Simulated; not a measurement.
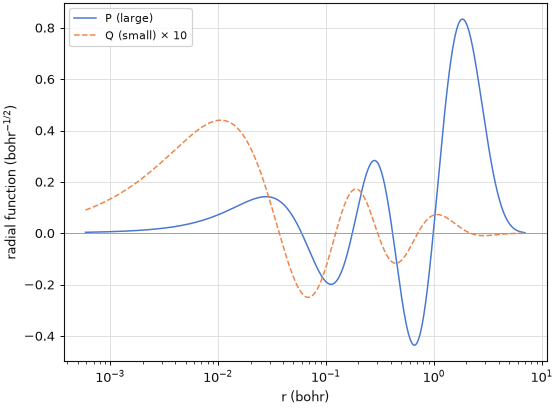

The astatine ion At⁴⁺ in the configuration [Xe] 4f14 5d10 6s2 6p1 (open shells shared over both j by 2j + 1). All numbers are computed, not measured: Dirac Kohn-Sham, PBE, spin-unpolarised, spherical densities, finite nucleus (the in-house radial solver).

```
Z 85
configuration [Hg] 6p1
relativity Dirac
functional pbe,pbe
spin unpolarised
j_filling average
nucleus finite rms 5.5391 fm
c 137.035999084
```

The plot shows the large and small radial components of the 6p1/2 spinor.

**Read the plot.**

The spinor has κ = 1: the large component has l = 1 and 4 radial nodes (r = 0.0596, 0.176, 0.416 and 0.989 bohr), the small one has l = 0. The small component carries 0.014 % of the norm; ⟨r⟩ = 2.04 bohr and the eigenvalue is −45.5 eV.

Timing: the run behind this took 0.18 s (wall time) on one thread (processor not recorded).
